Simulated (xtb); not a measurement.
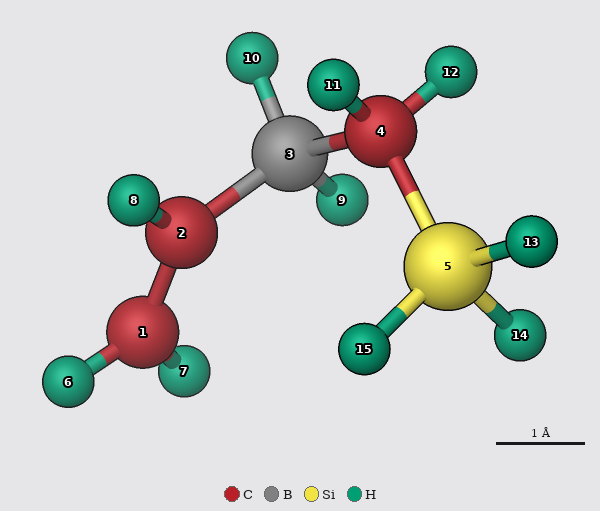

*The structure as given in the input (ball-and-stick view, seen at a tilt; atoms are numbered from 1 in the order of the input).*

Bond lengths as drawn: B–C 1.61 to 1.68 Å, B–H 1.22 to 1.23 Å, C–C 1.32 Å, C–H 1.08 to 1.10 Å, C–Si 1.87 Å and H–Si 1.47 to 1.50 Å.

**Geometry relaxation, with input and output: C3H10BSi (charge −1) (part 1 of 4)**

C3H10BSi, charge −1, SMILES C=C[BH2-]C[SiH3], computed with GFN2-xTB (xtb 6.7.1).

The geometry comes from this level: GFN2-xTB.

**Input file (geom.xyz)**
```
15
C3H10BSi
C     -0.80699    -2.18304     0.62356
C     -0.26534    -1.43626    -0.32646
B      1.08190    -0.55760    -0.24621
C      0.71813     1.01330    -0.70807
Si    -0.52243     1.89798     0.37128
H     -1.72642    -2.75955     0.50464
H     -0.35214    -2.26237     1.60209
H     -0.80181    -1.42101    -1.28108
H      1.56126    -0.56572     0.87303
H      1.89383    -1.00885    -1.04602
H      0.34463     1.00849    -1.73999
H      1.64515     1.60009    -0.73359
H     -0.77282     3.31214    -0.05288
H     -0.12256     2.05029     1.78234
H     -1.87439     1.31213     0.37736
```

Hardware: 1 thread of AMD EPYC (Zen 5), 16 GiB of memory available, shared host.

Launched with:
```bash
xtb --ohess vtight -c -1 -P 1 -- geom.xyz > geom.out 2> xtb.err
```

**What the program printed**
```
* xtb version 6.7.1
   ID    Z sym.   atoms
    1    6 C      1, 2, 4
    2    5 B      3
    3   14 Si     5
    4    1 H      6-15

           -------------------------------------------------
          |                Calculation Setup                |
           -------------------------------------------------

          program call               : xtb --ohess vtight -c -1 -P 1 -- geom.xyz
          coordinate file            : geom.xyz
          omp threads                :                     1

           -------------------------------------------------
          |                 G F N 2 - x T B                 |
           -------------------------------------------------

      * Hamiltonian:
        H0-scaling (s, p, d)           1.850000    2.230000    2.230000
        zeta-weighting                 0.500000
      * Dispersion:
        s8                             2.700000
        a1                             0.520000
        a2                             5.000000
        s9                             5.000000
      * Repulsion:
        kExp                           1.500000    1.000000
        rExp                           1.000000
      * Coulomb:
        alpha                          2.000000
        third order                    shell-resolved
        anisotropic                    true
        a3                             3.000000
        a5                             4.000000
        cn-shift                       1.200000
        cn-exp                         4.000000
        max-rad                        5.000000

          ...................................................
          :                      SETUP                      :
          :.................................................:
          :  # basis functions                  36          :
          :  # atomic orbitals                  35          :
          :  # shells                           21          :
          :  # electrons                        30          :
          :  max. iterations                   250          :
          :  Hamiltonian                  GFN2-xTB          :
          :  restarted?                      false          :
          :  GBSA solvation                  false          :
          :  PC potential                    false          :
          :  electronic temp.          300.0000000     K    :
          :  accuracy                    1.0000000          :
          :  -> integral cutoff          0.2500000E+02      :
          :  -> integral neglect         0.1000000E-07      :
          :  -> SCF convergence          0.1000000E-05 Eh   :
          :  -> wf. convergence          0.1000000E-03 e    :
          :  Broyden damping             0.4000000          :
          :  net charge                         -1          :
          :  unpaired electrons                  0          :
          ...................................................

 iter      E             dE          RMSdq      gap      omega  full diag
   1    -14.5522341 -0.145522E+02  0.681E+00    4.88       0.0  T
   2    -14.8101370 -0.257903E+00  0.420E+00    4.74       1.0  T
   3    -14.8190231 -0.888607E-02  0.218E+00    4.53       1.0  T
   4    -14.8242233 -0.520020E-02  0.102E+00    4.66       1.0  T
   5    -14.8351998 -0.109765E-01  0.322E-01    4.50       1.0  T
   6    -14.8353170 -0.117219E-03  0.167E-01    4.55       1.0  T
   7    -14.8353582 -0.411995E-04  0.656E-02    4.55       1.0  T
   8    -14.8353954 -0.371905E-04  0.260E-02    4.55       1.0  T
   9    -14.8353966 -0.118455E-05  0.151E-02    4.55       1.7  T
  10    -14.8353967 -0.587740E-07  0.487E-03    4.55       5.3  T
  11    -14.8353968 -0.152655E-06  0.253E-03    4.55      10.2  T
  12    -14.8353969 -0.105737E-06  0.592E-04    4.55      43.6  T
  13    -14.8353969  0.745953E-09  0.377E-04    4.55      68.4  T

   *** convergence criteria satisfied after 13 iterations ***

         #    Occupation            Energy/Eh            Energy/eV
      -------------------------------------------------------------
         1        2.0000           -0.5396769             -14.6854
       ...           ...                  ...                  ...
         9        2.0000           -0.2626356              -7.1467
        10        2.0000           -0.2525839              -6.8732
        11        2.0000           -0.2362399              -6.4284
        12        2.0000           -0.2126626              -5.7868
        13        2.0000           -0.1813049              -4.9336
        14        2.0000           -0.1785778              -4.8593
        15        2.0000           -0.1747481              -4.7551 (HOMO)
        16                         -0.0074559              -0.2029 (LUMO)
        17                          0.0011658               0.0317
        18                          0.0027639               0.0752
        19                          0.0113730               0.3095
        20                          0.0987390               2.6868
       ...                                ...                  ...
        35                          0.8657336              23.5578
      -------------------------------------------------------------
                  HL-Gap            0.1672922 Eh            4.5523 eV
             Fermi-level           -0.0911020 Eh           -2.4790 eV

 SCC (total)                   0 d,  0 h,  0 min,  0.005 sec
 SCC setup                      ...        0 min,  0.000 sec (  1.522%)
 Dispersion                     ...        0 min,  0.000 sec (  0.954%)
 classical contributions        ...        0 min,  0.000 sec (  0.454%)
 integral evaluation            ...        0 min,  0.001 sec ( 12.590%)
 iterations                     ...        0 min,  0.003 sec ( 55.580%)
 molecular gradient             ...        0 min,  0.001 sec ( 27.742%)
 printout                       ...        0 min,  0.000 sec (  0.972%)

         :::::::::::::::::::::::::::::::::::::::::::::::::::::
         ::                     SUMMARY                     ::
         :::::::::::::::::::::::::::::::::::::::::::::::::::::
         :: total energy             -14.632132250274 Eh    ::
         :: gradient norm              0.000455674305 Eh/a0 ::
         :: HOMO-LUMO gap              4.552252549186 eV    ::
         ::.................................................::
         :: SCC energy               -14.835369217572 Eh    ::
         :: -> isotropic ES            0.142716676900 Eh    ::
         :: -> anisotropic ES          0.023688491096 Eh    ::
         :: -> anisotropic XC          0.010272379819 Eh    ::
         :: -> dispersion             -0.012582224451 Eh    ::
         :: repulsion energy           0.203236967298 Eh    ::
         :: add. restraining           0.000000000000 Eh    ::
         :: total charge              -1.000000000000 e     ::
         :::::::::::::::::::::::::::::::::::::::::::::::::::::

      -----------------------------------------------------------
     |                   =====================                   |
     |                        A N C O P T                        |
     |                   =====================                   |
     |               Approximate Normal Coordinate               |
     |                Rational Function Optimizer                |
      -----------------------------------------------------------
      -----------------------------------------------------------
     |                   =====================                   |
     |                        A N C O P T                        |
     |                   =====================                   |
     |               Approximate Normal Coordinate               |
     |                Rational Function Optimizer                |
      -----------------------------------------------------------

          ...................................................
          :                      SETUP                      :
          :.................................................:
          :   optimization level         verytight          :
          :   max. optcycles                   300          :
          :   ANC micro-cycles                  20          :
          :   degrees of freedom                39          :
          :.................................................:
          :   RF solver                   davidson          :
          :   write xtbopt.log                true          :
          :   linear?                        false          :
          :   energy convergence         0.1000000E-06 Eh   :
          :   grad. convergence          0.2000000E-03 Eh/α :
          :   maxmium RF displ.          1.0000000          :
          :   Hlow (freq-cutoff)         0.1000000E-01      :
          :   Hmax (freq-cutoff)         5.0000000          :
          :   S6 in model hess.         20.0000000          :
          ...................................................

generating ANC from exact Hessian ...
Using Lindh-Hessian (1995)
 Shifting diagonal of input Hessian by    9.3330900190352409E-003
 Lowest  eigenvalues of input Hessian
    0.000000    0.000000    0.000000    0.000000    0.000000    0.000000
    0.010000    0.010352    0.011076    0.013354    0.014706    0.019353
    0.022210    0.022813    0.023844    0.025534    0.028082    0.029556
 Highest eigenvalues
    0.818693    0.962637    0.997235    1.014310    1.360139    1.855183

........................................................................
.............................. CYCLE    1 ..............................
........................................................................

 iter      E             dE          RMSdq      gap      omega  full diag
   1    -14.8353969 -0.148354E+02  0.355E-05    4.55       0.0  T
   2    -14.8353969 -0.190248E-11  0.160E-05    4.55    1617.8  T
   3    -14.8353969 -0.380140E-12  0.149E-05    4.55    1732.4  T
     SCC iter.                  ...        0 min,  0.001 sec
     gradient                   ...        0 min,  0.001 sec
 * total energy  :   -14.6321323 Eh     change       -0.2524908E-08 Eh
   gradient norm :     0.0004554 Eh/α   predicted     0.0000000E+00 (-100.00%)
   displ. norm   :     0.0118457 α      lambda       -0.1195807E-05
   maximum displ.:     0.0077361 α      in ANC's #1, #3, #5, ...

........................................................................
.............................. CYCLE    2 ..............................
........................................................................

 iter      E             dE          RMSdq      gap      omega  full diag
   1    -14.8352199 -0.148352E+02  0.877E-03    4.55       0.0  T
   2    -14.8352199 -0.758523E-08  0.543E-03    4.55       4.8  T
   3    -14.8352199  0.289938E-08  0.102E-03    4.55      25.2  T
   4    -14.8352199 -0.350501E-08  0.569E-04    4.55      45.4  T
   5    -14.8352199 -0.702757E-09  0.337E-04    4.55      76.7  T
     SCC iter.                  ...        0 min,  0.001 sec
     gradient                   ...        0 min,  0.001 sec
 * total energy  :   -14.6321331 Eh     change       -0.8230626E-06 Eh
   gradient norm :     0.0002865 Eh/α   predicted    -0.5972659E-06 ( -27.43%)
   displ. norm   :     0.0183174 α      lambda       -0.1299631E-05
   maximum displ.:     0.0121096 α      in ANC's #1, #3, #5, ...

........................................................................
.............................. CYCLE    3 ..............................
........................................................................

 iter      E             dE          RMSdq      gap      omega  full diag
   1    -14.8350598 -0.148351E+02  0.108E-02    4.55       0.0  T
   2    -14.8350598 -0.563021E-08  0.652E-03    4.55       4.0  T
   3    -14.8350598  0.273050E-07  0.193E-03    4.55      13.4  T
   4    -14.8350598 -0.309756E-07  0.666E-04    4.55      38.8  T
   5    -14.8350598  0.231298E-09  0.409E-04    4.55      63.1  T
     SCC iter.                  ...        0 min,  0.001 sec
     gradient                   ...        0 min,  0.001 sec
 * total energy  :   -14.6321342 Eh     change       -0.1155850E-05 Eh
   gradient norm :     0.0004910 Eh/α   predicted    -0.6491161E-06 ( -43.84%)
   displ. norm   :     0.0220003 α      lambda       -0.1208683E-05
   maximum displ.:     0.0148436 α      in ANC's #1, #3, #2, ...

........................................................................
.............................. CYCLE    4 ..............................
........................................................................

 iter      E             dE          RMSdq      gap      omega  full diag
   1    -14.8351179 -0.148351E+02  0.135E-02    4.55       0.0  T
   2    -14.8351179 -0.533663E-08  0.806E-03    4.55       3.2  T
   3    -14.8351179  0.986772E-09  0.902E-04    4.55      28.6  T
   4    -14.8351179 -0.313682E-08  0.515E-04    4.55      50.2  T
     SCC iter.                  ...        0 min,  0.001 sec
     gradient                   ...        0 min,  0.001 sec
 * total energy  :   -14.6321356 Eh     change       -0.1328841E-05 Eh
   gradient norm :     0.0004571 Eh/α   predicted    -0.6057864E-06 ( -54.41%)
   displ. norm   :     0.0349451 α      lambda       -0.1736777E-05
   maximum displ.:     0.0233912 α      in ANC's #1, #3, #2, ...
```

Run time: the xtb run behind this (15 atoms in its input) took 0.35 s of wall time on one thread of AMD EPYC 9R45 (Zen 5). The machine was shared, so the time is rough.
